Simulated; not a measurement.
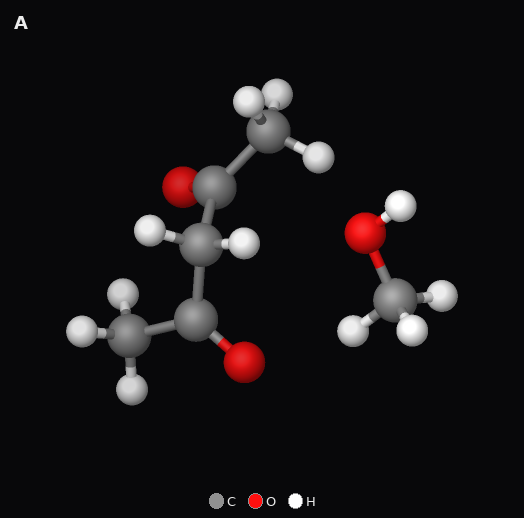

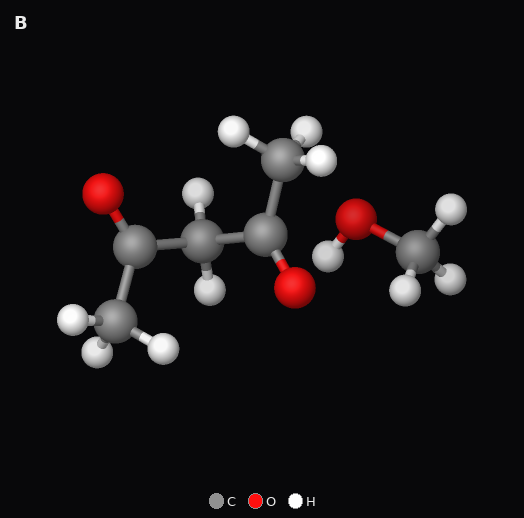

2 stationary structures of one formula. Geometries: PBE-D4/def2-SVP. Electronic energies: PBE-D4/def2-SVP, without zero-point energy. No frequency run is at hand to confirm each as a minimum.

**How are they related?**

They are conformers of C6H12O3: `CC(=O)CC(C)=O.CO`.

**Which structure is the most stable?**

A is lowest; B lies 1.7 kcal/mol above it.

Of two timed runs behind this, the shorter took 56 s of wall time and the longer 1.7 min, on one NVIDIA H100 GPU, with 4 threads (processor not recorded). Some shared GPUs; development build.
